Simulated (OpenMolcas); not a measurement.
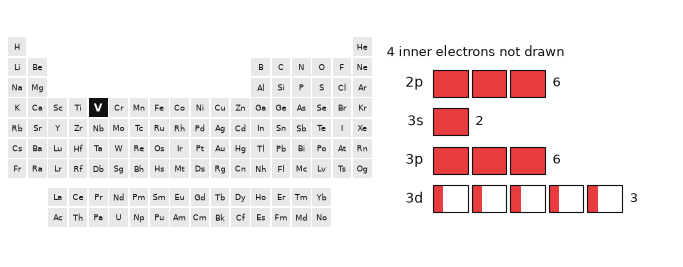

Left, the place of vanadium in the periodic table; right, the outer shells of the leading configuration of the lowest level: a box for each of the 2l + 1 orbitals, shaded by the share of the shell that is filled, with the electron count at the right.

# V²⁺ complex: multiconfigurational calculation

V²⁺ with 6 ligands (O; octahedron, 2.106 Å), embedded in MgO by model potentials and point charges, whose field is part of the energies. Computed at this level: state-averaged SS-CASPT2, IPEA shift 0.25, imaginary shift 0.1 hartree, closed shells 3s 3p of the metal and the valence shells of the ligands correlated, active space 3 electrons in the shell 3d, basis ANO-RCC-VTZP on the metal and ANO-RCC-VDZP on the ligands, DKH2 scalar Hamiltonian, spin-orbit coupling by RASSI with atomic mean-field integrals (OpenMolcas).

## The input
```
&GATEWAY
Basis set
V.ANO-RCC-VTZP.
V1 0.0 0.0 0.0 Angstrom
End of basis
Basis set
O.ANO-RCC-VDZP.
L1 2.106000 0.000000 0.000000 Angstrom
L2 0.000000 2.106000 0.000000 Angstrom
L3 0.000000 0.000000 2.106000 Angstrom
End of basis
Basis set
Mg.EMB-AIMP.Pascual.0s.0s.ECP.MgO.
PseudoCharge
* 43 symmetry-unique lattice sites within 7.6 angstrom
End of basis
Basis set
O.EMB-AIMP.Pascual.0s.0s.ECP.MgO.
PseudoCharge
* 55 symmetry-unique lattice sites within 7.6 angstrom
End of basis
Symmetry
XYZ
AngMom=0.0 0.0 0.0
AMFI
RICD
XField
997 Angstrom 0
* Evjen-weighted lattice charges
&SEWARD
&RASSCF
FileOrb=start.orb
Symmetry=1
Spin=4
nActEl=3 0 0
Inactive=18 21
Ras2=5 0
CIRoot=10 10 1
SDav=10
CIMx=300
Iter=150 100
PrWF=0.3
OrbListing=Nothing
MaxOrb=0
LevShft=1.0
>>> COPY $Project.JobIph JOB001
&RASSCF
FileOrb=start.orb
Symmetry=1
Spin=2
nActEl=3 0 0
Inactive=18 21
Ras2=5 0
CIRoot=40 40 1
SDav=40
CIMx=300
Iter=150 100
PrWF=0.3
OrbListing=Nothing
MaxOrb=0
LevShft=1.0
>>> COPY $Project.JobIph JOB002
&RASSI
NrOfJobIphs=2 10 40
1 2 3 4 5 6 7 8 9 10
1 2 3 4 5 6 7 8 9 10 11 12 13 14 15 16 17 18 19 20 21 22 23 24 25 26 27
28 29 30 31 32 33 34 35 36 37 38 39 40
IphNames
JOB001
JOB002
EJob
SpinOrbit
DIPRint=1.0
SOCoupling=1000.0
Subsets=2
Property=9
'ANGMOM' 1 'ANGMOM' 2 'ANGMOM' 3 'MLTPL  1' 1 'MLTPL  1' 2 'MLTPL  1' 3
'AMFI' 1 'AMFI' 2 'AMFI' 3
SOProperty=3
'ANGMOM' 1 'ANGMOM' 2 'ANGMOM' 3
>>> COPY JOB001 $Project.JobIph
&CASPT2
Multistate=10 1 2 3 4 5 6 7 8 9 10
NoMult
Frozen=5 6
IPEA=0.25
Imaginary=0.1
MaxIter=60
WThr=0.0 0.3 0.05
PrWF=0.5
NoMix
>>> COPY JOB002 $Project.JobIph
&CASPT2
Multistate=40 1 2 3 4 5 6 7 8 9 10 11 12 13 14 15 16 17 18 19 20 21 22
23 24 25 26 27 28 29 30 31 32 33 34 35 36 37 38 39 40
NoMult
Frozen=5 6
IPEA=0.25
Imaginary=0.1
MaxIter=60
WThr=0.0 0.3 0.05
PrWF=0.5
NoMix
```

The file start.orb holds starting orbitals from an earlier step. A driver script formed the levels outside the program, from RASSI's spin-orbit matrix and the CASPT2 energies (for multi-state variants, the effective Hamiltonian), averaged over the components of each term or state. The log and the time are those of the CASPT2 step.

Run as:
```bash
OMP_NUM_THREADS=1 MOLCAS_MEM=2457 MOLCAS_PROJECT=a pymolcas a.inp > a.log  # once for each step of the input, in one work folder
```

## The program's output (extracts)
```
--- CASPT2 ---
Orbital specifications:
      -----------------------

      Symmetry species                           1   2
                                                ag  au
      Frozen orbitals                            5   6
      Inactive orbitals                         13  15
      Active orbitals                            5   0
      Secondary orbitals                        49  50
      Deleted orbitals                           0   0
      Number of basis functions                 72  71
Type of calculation                        SS-CASPT2
      Fock operator                              state-specific
      IPEA shift                                 0.25
      Real shift                                 0.00
      Imaginary shift                            0.10
      The input orbitals will be transformed to quasi-canonical
Reference energy:       -1407.4264639770
      E2 (Non-variational):      -1.5981252266
      Shift correction:          -0.0011704341
      E2 (Variational):          -1.5992956607
      Total energy:           -1409.0257596377
      Residual norm:              0.0000004132
      Reference weight:           0.71623
      Contributions to the CASPT2 correlation energy
      Active & Virtual Only:         -0.0236478524
      One Inactive Excited:          -0.1903910167
      Two Inactive Excited:          -1.3840863575
Reference energy:       -1407.3514478232
      E2 (Non-variational):      -1.5886201008
      Shift correction:          -0.0011325760
      E2 (Variational):          -1.5897526768
      Total energy:           -1408.9412005000
      Residual norm:              0.0000001577
      Reference weight:           0.71917
      Contributions to the CASPT2 correlation energy
      Active & Virtual Only:         -0.0212550270
      One Inactive Excited:          -0.1904542781
      Two Inactive Excited:          -1.3769107957
::    CASPT2 Root  1     Total energy:  -1409.02575964
::    CASPT2 Root  2     Total energy:  -1408.94120050
::    CASPT2 Root  3     Total energy:  -1408.94124878
::    CASPT2 Root  4     Total energy:  -1408.94120193
::    CASPT2 Root  5     Total energy:  -1408.91068539
::    CASPT2 Root  6     Total energy:  -1408.91071614
::    CASPT2 Root  7     Total energy:  -1408.91070671
::    CASPT2 Root  8     Total energy:  -1408.84647157
::    CASPT2 Root  9     Total energy:  -1408.84645936
::    CASPT2 Root 10     Total energy:  -1408.84646360
--- CASPT2 ---
Orbital specifications:
      -----------------------

      Symmetry species                           1   2
                                                ag  au
      Frozen orbitals                            5   6
      Inactive orbitals                         13  15
      Active orbitals                            5   0
      Secondary orbitals                        49  50
      Deleted orbitals                           0   0
      Number of basis functions                 72  71
Type of calculation                        SS-CASPT2
      Fock operator                              state-specific
      IPEA shift                                 0.25
      Real shift                                 0.00
      Imaginary shift                            0.10
      The input orbitals will be transformed to quasi-canonical
Reference energy:       -1407.3543575527
      E2 (Non-variational):      -1.6182117961
      Shift correction:          -0.0012293775
      E2 (Variational):          -1.6194411736
      Total energy:           -1408.9737987263
      Residual norm:              0.0000002332
      Reference weight:           0.71162
      Contributions to the CASPT2 correlation energy
      Active & Virtual Only:         -0.0329944496
      One Inactive Excited:          -0.1958568644
      Two Inactive Excited:          -1.3893604821
Reference energy:       -1407.3543575526
      E2 (Non-variational):      -1.6179544599
      Shift correction:          -0.0012291907
      E2 (Variational):          -1.6191836506
      Total energy:           -1408.9735412032
      Residual norm:              0.0000002228
      Reference weight:           0.71168
      Contributions to the CASPT2 correlation energy
      Active & Virtual Only:         -0.0329975267
      One Inactive Excited:          -0.1955969038
      Two Inactive Excited:          -1.3893600294
::    CASPT2 Root  1     Total energy:  -1408.97379873
::    CASPT2 Root  2     Total energy:  -1408.97354120
::    CASPT2 Root  3     Total energy:  -1408.97092907
::    CASPT2 Root  4     Total energy:  -1408.97091768
::    CASPT2 Root  5     Total energy:  -1408.97083371
::    CASPT2 Root  6     Total energy:  -1408.94533838
::    CASPT2 Root  7     Total energy:  -1408.94536020
::    CASPT2 Root  8     Total energy:  -1408.94535681
::    CASPT2 Root  9     Total energy:  -1408.90424841
::    CASPT2 Root 10     Total energy:  -1408.88509288
::    CASPT2 Root 11     Total energy:  -1408.88508505
::    CASPT2 Root 12     Total energy:  -1408.88508925
::    CASPT2 Root 13     Total energy:  -1408.88588936
::    CASPT2 Root 14     Total energy:  -1408.88568436
::    CASPT2 Root 15     Total energy:  -1408.88581513
::    CASPT2 Root 16     Total energy:  -1408.88461429
::    CASPT2 Root 17     Total energy:  -1408.88450790
::    CASPT2 Root 18     Total energy:  -1408.86190111
::    CASPT2 Root 19     Total energy:  -1408.86189505
::    CASPT2 Root 20     Total energy:  -1408.86189407
::    CASPT2 Root 21     Total energy:  -1408.84278489
::    CASPT2 Root 22     Total energy:  -1408.84297951
::    CASPT2 Root 23     Total energy:  -1408.84284320
::    CASPT2 Root 24     Total energy:  -1408.83952169
::    CASPT2 Root 25     Total energy:  -1408.79733947
::    CASPT2 Root 26     Total energy:  -1408.79739866
::    CASPT2 Root 27     Total energy:  -1408.79743051
::    CASPT2 Root 28     Total energy:  -1408.78797654
::    CASPT2 Root 29     Total energy:  -1408.78795018
::    CASPT2 Root 30     Total energy:  -1408.78787536
```

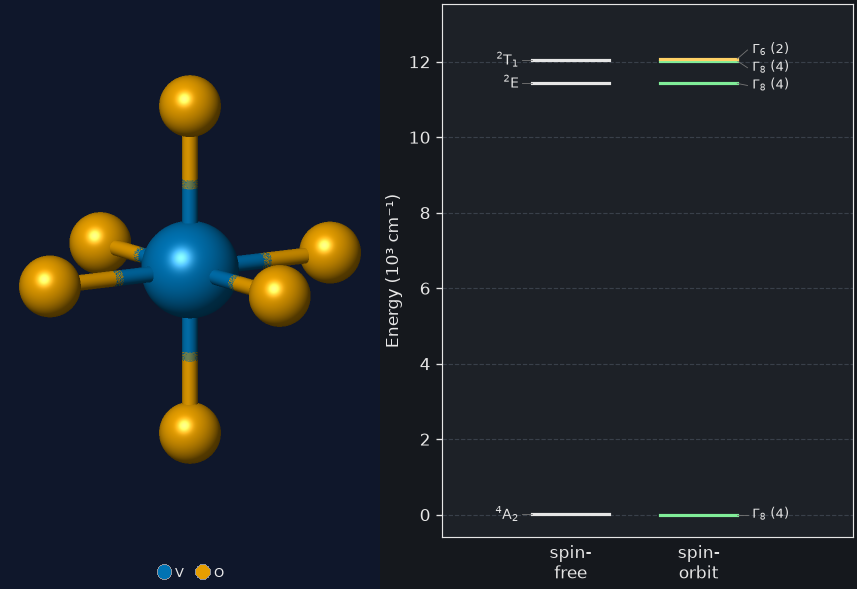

V²⁺ (3d³) as a dopant in MgO, a cluster with its 6 nearest O²⁻ at 2.106 Å (octahedron) embedded in model potentials and point charges; the geometry was set, not optimised, and its levels. Labels give the representation in O, Td, D4 or D3 as the site allows (double group for half-integer spin) where it could be assigned and, in brackets, the degeneracy; spin-free states, where drawn, share the zero of the spin-orbit levels. The ground level is Γ₈, 4-fold degenerate, 100 % from states of spin multiplicity 4. The next level lies at 11,400 cm⁻¹ (Γ₈). The lowest spin-free state is ⁴A₂.

## Key numbers

- outcome: converged
- energy of the lowest spin-free term: −1409.02576 hartree
- energy of the lowest spin-orbit level: −1409.02578 hartree
- CASPT2 correlation energy: −1.5993 hartree
- largest spread among components of a term: 56.5 cm⁻¹
- lowest reference weight: 0.710
- hardware: 1 thread of Arm Neoverse N1, 24 GiB of memory available, shared host
- wall time: 5.1 min
- peak memory: 0.2 GiB

## Remarks

The components of ²E, which symmetry makes degenerate, are split by 57 cm⁻¹ in CASPT2. This is an artefact; the levels of such states rest on averages and are uncertain by about as much. Caveats: the geometry is set by hand, with no relaxation.
